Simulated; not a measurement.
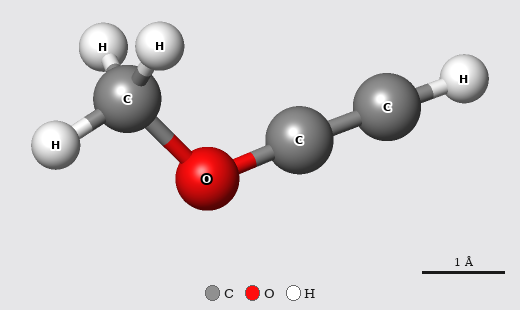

C$_{3}$H$_{4}$O, before the relaxation. A ball-and-stick model, seen at a tilt.

The start comes from PBE-D4/def2-SVP.

These are results of RKS PBE0-D4/def2-TZVP, not measurements.

Input file:
```yaml
crystal:
  periodic: [false, false, false]
  atoms:
    - {symbol: C, position_ang: [0.308807, 1.626691, -1.339803]}
    - {symbol: C, position_ang: [0.482485, 0.552616, -0.780165]}
    - {symbol: O, position_ang: [0.702348, -0.596313, -0.208945]}
    - {symbol: C, position_ang: [-0.221391, -0.972353, 0.830185]}
    - {symbol: H, position_ang: [0.163061, 2.570160, -1.841905]}
    - {symbol: H, position_ang: [-0.207729, -0.227014, 1.652596]}
    - {symbol: H, position_ang: [0.116138, -1.954592, 1.206798]}
    - {symbol: H, position_ang: [-1.251519, -1.056495, 0.425438]}
basis:
  gaussian: {orbitals: def2-TZVP}
hamiltonian: {xc: pbe0, dispersion: d4}
relax: {f_tol: 0.005, max_steps: 150}
```

Launched with:
```bash
dft run in.yaml --threads 2 --pin off --events-out ev --progress --plain --max-ram 32768MiB --backend cpu
```

Question: Where does the relaxation end?

Answer: H5 moves most after the best rigid fit: 0.065 Å. By element the largest moves are H 0.065 Å, C 0.045 Å, O 0.011 Å. Among the contacts that change: C1–C2 1.224 → 1.200 Å, C4–H6 1.110 → 1.092 Å, C4–H7 1.105 → 1.088 Å, C1–H5 1.079 → 1.062 Å. After 5 geometry steps the energy has fallen by 0.059 eV. The largest force component goes from 1.6 to 0.0019 eV/Å.

History of the run:

```tsv
step	E − E(0), eV	largest force component, eV/Å
0	0.0000	1.5856
1	-0.0569	0.1920
2	-0.0590	0.0370
3	-0.0592	0.0140
4	-0.0592	0.0141
5	-0.0592	0.0019
```

Final geometry:

```xyz
8

C     0.2970    1.5940   -1.3121
C     0.4853    0.5397   -0.7716
O     0.7124   -0.5994   -0.2074
C    -0.2207   -0.9553    0.8194
H     0.1431    2.5249   -1.8000
H    -0.1971   -0.2131    1.6198
H     0.0996   -1.9251    1.1934
H    -1.2275   -1.0229    0.4027
```

The end point in the same view:

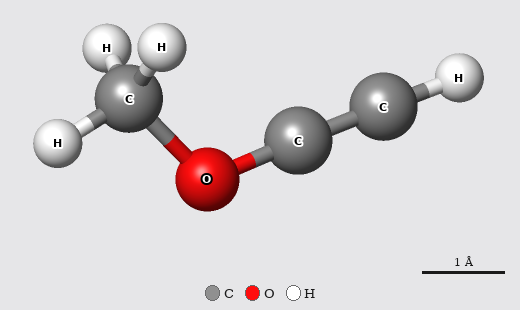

The PBE0-D4/def2-TZVP relaxation behind this (8 atoms in its input) took 30 s of wall time on 2 threads (processor not recorded). The program was a development build.
